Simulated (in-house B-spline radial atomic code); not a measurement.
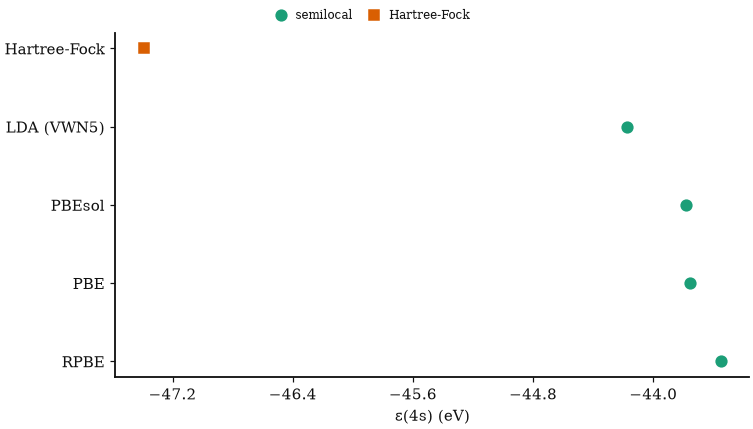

System: the As³⁺ ion, configuration [Ar] 3d10 4s2. All runs are non-relativistic, spin-polarised and spherical, computed with an in-house B-spline radial code. Hartree-Fock is the average over the configuration. The plot shows the eigenvalue (eV) of the 4s orbital by 5 methods.

Question: Rank the methods.

Answer: The deepest is Hartree-Fock (−47.39) and the shallowest RPBE (−43.55), a spread of 3.84 eV. In order (eV): Hartree-Fock (−47.39), LDA (VWN5) (−44.18), PBEsol (−43.78), PBE (−43.75), RPBE (−43.55). On the whole, exact exchange removes self-interaction and deepens occupied levels.

Cost: 5 timed runs behind this needed 0.08 to 0.28 s of wall time each (median 0.1 s), on one thread (processor not recorded).
